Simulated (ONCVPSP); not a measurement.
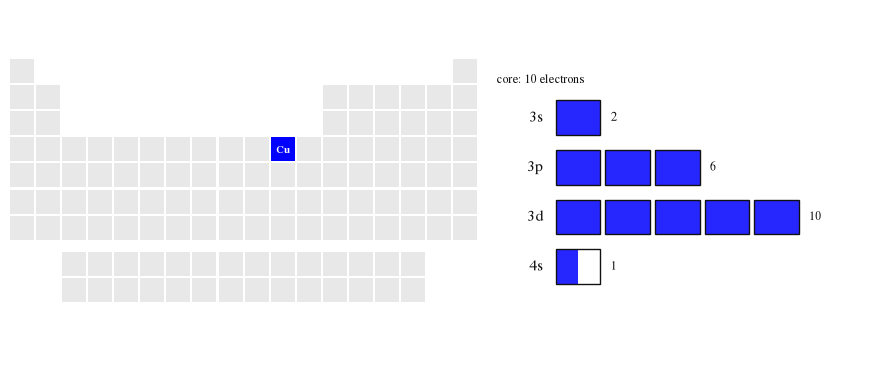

Left, the place of copper in the periodic table; right, the valence shells of the reference configuration: a box for each of the 2l + 1 orbitals, shaded by the share of the shell that is filled, with the electron count at the right.

**Run report: Cu, pseudopotential generation (part 1 of 2)**

Copper (Cu, Z = 29), core [Ne], reference valence 3s2 3p6 3d10 4s1, valence charge 19. Computed at this level: ONCV potential, PBE, fully relativistic, made with ONCVPSP 4.0.1.

## Key numbers

- outcome: generated
- cutoffs needed: 387 Ha and more than the generator's table reaches (the cutoffs at which the residual kinetic energy of the hardest occupied pseudo-wave falls to 1 and 0.1 mHa per electron)
- ghost test: no bound ghost flagged; GHOST(+) flagged for s at 271.3 eV (flags above 300 eV left out)
- configuration tests: 2 of 4 tests not solved
- rms error of d²Exc/dni dnj: 8.88 mHa without and 5.59 mHa with the model core
- largest excitation error among the tests solved: -41 meV (all-electron minus pseudo) for 3s2 3p6 3d9 4s0
- range over which the phases arctan(r R′/R) at the test radius agree within 0.05 rad (a looser test near the poles than one of phase shifts): s: over the whole range computed; p3/2: over the whole range computed; p1/2: over the whole range computed; d5/2: over the whole range computed; d3/2: over the whole range computed; f7/2: not judged, local potential alone; f5/2: not judged, local potential alone
- hardware: 1 CPU thread, shared host
- wall time: 5.9 s

## Remarks

Warnings of the program, in the generation or the tests: wellstate: negative energy specified for n= 4 l= 1; psatom_r: WARNING lschvkbb convergence error n,l,kap,iter= 1 0 -1.

## Input file
```
# ATOM AND REFERENCE CONFIGURATION
# atsym  z   nc   nv     iexc    psfile
  Cu 29.00    3    4        4      upf
#
#   n    l    f
    1    0    2.00
    2    0    2.00
    2    1    6.00
    3    0    2.00
    3    1    6.00
    3    2   10.00
    4    0    1.00
#
# PSEUDOPOTENTIAL AND OPTIMIZATION
# lmax
    2
#
#   l,   rc,      ep,       ncon, nbas, qcut
    0    1.25    0.00    4    8    7.00
    1    1.10    0.00    3    6   13.40
    2    0.80    0.00    3    7   10.90
#
# LOCAL POTENTIAL
# lloc, lpopt,  rc(5),   dvloc0
    4    5    0.60    2.00
#
# VANDERBILT-KLEINMAN-BYLANDER PROJECTORs
# l, nproj, debl
    0    2    2.20
    1    2    0.50
    2    2    0.90
#
# MODEL CORE CHARGE
# icmod, fcfact, rcfact
    1    0.15    0.00
#
# LOG DERIVATIVE ANALYSIS
# epsh1, epsh2, depsh
   -6.00    5.00    0.04
#
# OUTPUT GRID
# rlmax, drl
    6.00    0.01
#
# TEST CONFIGURATIONS
# ncnf
    4
# nvcnf
#   n    l    f
    4
    3    0    2.00
    3    1    6.00
    3    2   10.00
    4    0    0.00
#
    4
    3    0    2.00
    3    1    6.00
    3    2    9.00
    4    0    0.00
#
    4
    3    0    2.00
    3    1    6.00
    3    2    8.00
    4    0    0.00
#
    4
    3    0    2.00
    3    1    6.00
    3    2    7.00
    4    0    0.00
#
```

Command:
```bash
oncvpspr.x < Cu.dat > Cu.out
```

## Output (extracts)
```
ONCVPSP  (Optimized Norm-Conservinng Vanderbilt PSeudopotential)
relativistic version 4.0.1

#   n    l    f        energy (Ha)
    1    0    2.00    -3.2519160D+02
    2    0    2.00    -3.9031786D+01
    2    1    6.00    -3.3438077D+01    -3.4191300D+01
    3    0    2.00    -4.2141460D+00
    3    1    6.00    -2.6194913D+00    -2.7143233D+00
    3    2   10.00    -1.8126036D-01    -1.9118204D-01
    4    0    1.00    -1.6941213D-01

Reference configufation results
  iterations    32
  all-electron total energy (Ha)   -1.65490175D+03

Begin loop to  construct optimized pseudo wave functions
and semi-local pseudopoentials for all angular momenta

Calculating optimized projector #   1

 for l=   0

    Fraction of norm inside rc  0.959198
    Optimizing pswf for qcut=   7.00 a_B^-1,  ecut=  24.47 Ha
    Residual kinetic energy error=  1.18D-04 Ha

    Energy error per electron        Cutoff
         Ha          eV             Ha
         0.01000     0.27211       12.66
         0.00100     0.02721       16.08
         0.00010     0.00272       29.72
         0.00001     0.00027      111.06

Calculating optimized projector #   2

 for l=   0

    Fraction of norm inside rc  0.035672
    Optimizing pswf for qcut=   7.00 a_B^-1,  ecut=  24.47 Ha
    Residual kinetic energy error=  1.39D-04 Ha

    Energy error per electron        Cutoff
         Ha          eV             Ha
         0.01000     0.27211        8.66
         0.00100     0.02721       12.52
         0.00010     0.00272       26.99
         0.00001     0.00027      124.34

WARNING wellstate: negative energy specified for n= 4 l=  1
WARNING scattering state with energy  0.25000000
WARNING will be used for the first projector

   Wellstate for l =  1  n =  4 kap= -2
     eigenvalue =   0.2500
     asymptotic potential =   0.7500
     half-point radius =  3.4961

Calculating optimized projector #   1

 for l=   1

    Fraction of norm inside rc  0.872220
    Optimizing pswf for qcut=  13.40 a_B^-1,  ecut=  89.75 Ha
    Residual kinetic energy error=  5.60D-08 Ha

    Energy error per electron        Cutoff
         Ha          eV             Ha
         0.01000     0.27211       36.12
         0.00100     0.02721       45.94
         0.00010     0.00272       54.56
         0.00001     0.00027       61.47

Calculating optimized projector #   2

 for l=   1

    Fraction of norm inside rc  0.035132
    Optimizing pswf for qcut=  13.40 a_B^-1,  ecut=  89.75 Ha
    Residual kinetic energy error=  6.17D-09 Ha

    Energy error per electron        Cutoff
         Ha          eV             Ha
         0.01000     0.27211       25.67
         0.00100     0.02721       36.55
         0.00010     0.00272       46.19
         0.00001     0.00027       54.43

   Wellstate for l =  1  n =  4 kap=  1
     eigenvalue =  -2.2143

Calculating optimized projector #   1

 for l=   1

    Fraction of norm inside rc  0.880070
    Optimizing pswf for qcut=  13.40 a_B^-1,  ecut=  89.75 Ha
    Residual kinetic energy error=  4.12D-08 Ha

    Energy error per electron        Cutoff
         Ha          eV             Ha
         0.01000     0.27211       37.20
         0.00100     0.02721       47.46
         0.00010     0.00272       56.36
         0.00001     0.00027       63.85

Calculating optimized projector #   2

 for l=   1

    Fraction of norm inside rc  0.034733
    Optimizing pswf for qcut=  13.40 a_B^-1,  ecut=  89.75 Ha
    Residual kinetic energy error=  4.64D-09 Ha

    Energy error per electron        Cutoff
         Ha          eV             Ha
         0.01000     0.27211       26.38
         0.00100     0.02721       37.65
         0.00010     0.00272       47.73
         0.00001     0.00027       56.30

   Wellstate for l =  2  n =  4 kap= -3
     eigenvalue =   0.7187
     asymptotic potential =   1.2187
     half-point radius =  3.9307

Calculating optimized projector #   1

 for l=   2

    Fraction of norm inside rc  0.449041
    Optimizing pswf for qcut=  10.89 a_B^-1,  ecut=  59.31 Ha
    Residual kinetic energy error=  5.85D-02 Ha

    Energy error per electron        Cutoff
         Ha          eV             Ha
         0.01000     0.27211      186.95
         0.00100     0.02721      384.97

Calculating optimized projector #   2

 for l=   2

    Fraction of norm inside rc  0.062792
    Optimizing pswf for qcut=  10.89 a_B^-1,  ecut=  59.31 Ha
    Residual kinetic energy error=  1.04D-02 Ha

    Energy error per electron        Cutoff
         Ha          eV             Ha
         0.01000     0.27211       59.66
         0.00100     0.02721      185.57
         0.00010     0.00272      498.84

   Wellstate for l =  2  n =  4 kap=  2
     eigenvalue =   0.7088

Calculating optimized projector #   1

 for l=   2

    Fraction of norm inside rc  0.455132
    Optimizing pswf for qcut=  10.89 a_B^-1,  ecut=  59.31 Ha
    Residual kinetic energy error=  6.02D-02 Ha

    Energy error per electron        Cutoff
         Ha          eV             Ha
         0.01000     0.27211      190.46
         0.00100     0.02721      386.64

Calculating optimized projector #   2

 for l=   2

    Fraction of norm inside rc  0.062035
    Optimizing pswf for qcut=  10.89 a_B^-1,  ecut=  59.31 Ha
    Residual kinetic energy error=  1.05D-02 Ha

    Energy error per electron        Cutoff
         Ha          eV             Ha
         0.01000     0.27211       59.71
         0.00100     0.02721      185.69
         0.00010     0.00272      498.99

Construct Vanderbilt / Kleinmman-Bylander projectors

B matrix Hermiticity error, ll=  0  kap= -1
   1   2    4.1811D-04

  Orthonormal projector coefficients  2.1457E+01  2.7010E+00

B matrix Hermiticity error, ll=  1  kap= -2
   1   2    3.2666D-04

  Orthonormal projector coefficients  1.3168E+01  1.6772E+00

B matrix Hermiticity error, ll=  1  kap=  1
   1   2    3.3965D-04

  Orthonormal projector coefficients  1.2962E+01  1.6640E+00

B matrix Hermiticity error, ll=  2  kap= -3
   1   2    1.0069D-04

  Orthonormal projector coefficients -1.1835E+02 -1.0474E+01

B matrix Hermiticity error, ll=  2  kap=  2
   1   2    1.0198D-04

  Orthonormal projector coefficients -1.1699E+02 -1.0505E+01

 Orthonormal scalar projector coefficients, l =  1
  1.3098E+01  1.6733E+00  4.9814E-04  9.6719E-07

 Orthonormal spin-orbit projector coefficients, l =  1
  2.3265E-01 -1.1558E-01  2.9071E-02 -5.4034E-05

 Orthonormal scalar projector coefficients, l =  2
 -1.1781E+02 -1.0486E+01 -5.8038E-04 -1.7016E-05

 Orthonormal spin-orbit projector coefficients, l =  2
 -6.2092E-01  6.8237E-02  2.5645E-02 -4.9900E-03

Model core correction analysis
  based on d2Exc/dn_idn_j

d2excae - all-electron derivatives

   -3.228161D-02   -2.974779D-02   -2.009996D-02   -8.386902D-04
   -2.978865D-02   -2.856090D-02   -1.950503D-02   -7.595006D-04
   -2.030713D-02   -1.970471D-02   -1.585026D-02   -5.301087D-04
   -9.864024D-04   -9.416742D-04   -7.319317D-04   -4.865402D-05

d2excps - pseudofunction derivatives with no core correction

   -5.605505D-02   -4.076116D-02   -2.823602D-02   -1.917902D-03
   -4.082029D-02   -3.876786D-02   -2.866457D-02   -1.035719D-03
   -2.852650D-02   -2.894400D-02   -2.253163D-02   -6.927539D-04
   -2.125329D-03   -1.290935D-03   -9.754870D-04   -1.102537D-04

rms 2nd derivative error    8.883816E-03

Polynomial model core charge

d2excps - pseudofunction derivatives with core correction

   -3.895766D-02   -3.664828D-02   -2.713739D-02   -1.019415D-03
   -3.670541D-02   -3.699218D-02   -2.803900D-02   -8.255367D-04
   -2.742726D-02   -2.831841D-02   -2.230090D-02   -6.353172D-04
   -1.226338D-03   -1.080742D-03   -9.180455D-04   -6.310639D-05

rms 2nd derivative error    5.590902E-03

Pseudoatom total energy -196.915258

Diagnostic tests using Vanderbilt-Kleinman-Bylander pseudopotentials
  relativistic with J = L +/- 1/2 projectors

   l  kap   rcore       rmatch      e in        delta e    norm test   slope test

   0  -1   1.2513936   1.2893886  -4.2141460   0.0000070   1.0002320   1.0002103
   0  -1   1.2513936   1.2893886  -0.1694121   0.0000045   1.0000425   1.0000342

   1  -2   1.1036626   1.1371722  -2.6194913  -0.0000094   1.0001930   1.0002196
   1   1   1.1036626   1.1371722  -2.7143233   0.0000049   1.0002047   1.0002078
   1  -2   1.1036626   1.1371722   0.2500000   0.0000584   1.0004153   1.0004153
   1   1   1.1036626   1.1371722   0.2431868   0.0000677   1.0004162   1.0004162

   2  -3   0.8037914   0.8281963  -0.1812604  -0.0009542   0.9998167   0.9978845
   2   2   0.8037914   0.8281963  -0.1911820  -0.0007863   0.9998932   0.9977257
   2  -3   0.8037914   0.8281963   0.7187396  -0.0019532   1.0003281   1.0003281
   2   2   0.8037914   0.8281963   0.7171560  -0.0019250   1.0003313   1.0003313

Diagnostic tests using Vanderbilt-Kleinman-Bylander pseudopotentials
  relativistic with scalar and spin-orbit non-local projectors

   l  kap   rcore       rmatch      e in        delta e    norm test   slope test

   0  -1   1.2513936   1.2893886  -4.2141460   0.0000070   1.0002320   1.0002103
   0  -1   1.2513936   1.2893886  -0.1694121   0.0000045   1.0000425   1.0000342

   1  -2   1.1036626   1.1371722  -2.6194913  -0.0000817   1.0001991   1.0002053
   1   1   1.1036626   1.1371722  -2.7143233  -0.0000700   1.0002104   1.0001934
   1  -2   1.1036626   1.1371722   0.2500000   0.0000083   1.0004052   1.0004052
   1   1   1.1036626   1.1371722   0.2431868   0.0000218   1.0004056   1.0004056

   2  -3   0.8037914   0.8281963  -0.1812604  -0.0009508   0.9998170   0.9978923
   2   2   0.8037914   0.8281963  -0.1911820  -0.0007829   0.9998934   0.9977333
   2  -3   0.8037914   0.8281963   0.7187396  -0.0019417   1.0003251   1.0003251
   2   2   0.8037914   0.8281963   0.7171560  -0.0019133   1.0003282   1.0003282

Ghost test for J = L + 1/2

 Testing for bound ghosts
   n   l    E NL Schr. Eq   E Basis Diag.   E Cutoff

   1   0       -4.214139       -4.214137    168.80
   2   0       -0.169408        0.000366    168.80

   2   1       -2.619501       -2.619402    127.63

   3   2       -0.182215       -0.109832    398.44

 Testing for highly-localized positive-energy ghosts
       l    <radius>/rc     E Basis Diag.   E Cutoff

       0        0.856784        9.969783    168.80  WARNING - GHOST(+)

       2        0.323471      182.469940    398.44  WARNING - GHOST(+)

Ghost test for J = L - 1/2

 Testing for bound ghosts
   n   l    E NL Schr. Eq   E Basis Diag.   E Cutoff

   1   0       -4.214139       -4.214137    168.80
   2   0       -0.169408        0.000366    168.80

   2   1       -2.714318       -2.714237    127.63

   3   2       -0.191968       -0.121584    398.44

 Testing for highly-localized positive-energy ghosts
       l    <radius>/rc     E Basis Diag.   E Cutoff

       0        0.856784        9.969783    168.80  WARNING - GHOST(+)

       2        0.399810      182.783321    398.44  WARNING - GHOST(+)

Test configuration 0

   n   l kap    f        eae           eps        diff
   1   0  -1  2.0000 -325.19160415
   2   0  -1  2.0000  -39.03178581
   2   1  -2  4.0000  -33.43807701
   2   1   1  2.0000  -34.19129961
   3   0  -1  2.0000   -4.21414598   -4.21413902    6.97E-06
   3   1  -2  4.0000   -2.61949127   -2.61950069   -9.42E-06
   3   1   1  2.0000   -2.71432327   -2.71431834    4.94E-06
   3   2  -3  6.0000   -0.18126036   -0.18221453   -9.54E-04
   3   2   2  4.0000   -0.19118204   -0.19196835   -7.86E-04
   4   0  -1  1.0000   -0.16941213   -0.16940759    4.53E-06

    Total energies and differences
      AE_ref= -1.65490175E+03  AE_tst= -1.65490175E+03  dif=  0.00E+00
      PS_ref= -1.96915258E+02  PS_tst= -1.96915258E+02  dif=  1.71E-13
      PSP excitation error= -1.71E-13

Test configuration 1

   n   l kap    f        eae           eps        diff
   1   0  -1  2.0000 -325.50908220
   2   0  -1  2.0000  -39.33946007
   2   1  -2  4.0000  -33.74655174
   2   1   1  2.0000  -34.49987238
   3   0  -1  2.0000   -4.53081605   -4.53080297    1.31E-05
   3   1  -2  4.0000   -2.93744643   -2.93741382    3.26E-05
   3   1   1  2.0000   -3.03195818   -3.03195319    4.99E-06
   3   2  -3  6.0000   -0.49794900   -0.49914287   -1.19E-03
   3   2   2  4.0000   -0.50798003   -0.50901463   -1.03E-03
   4   0  -1  0.0000   -0.43700004   -0.43700004    0.00E+00

    Total energies and differences
      AE_ref= -1.65490175E+03  AE_tst= -1.65460222E+03  dif=  3.00E-01
      PS_ref= -1.96915258E+02  PS_tst= -1.96615781E+02  dif=  2.99E-01
      PSP excitation error=  5.74E-05

Test configuration 2
```

(Continued in part 2.)
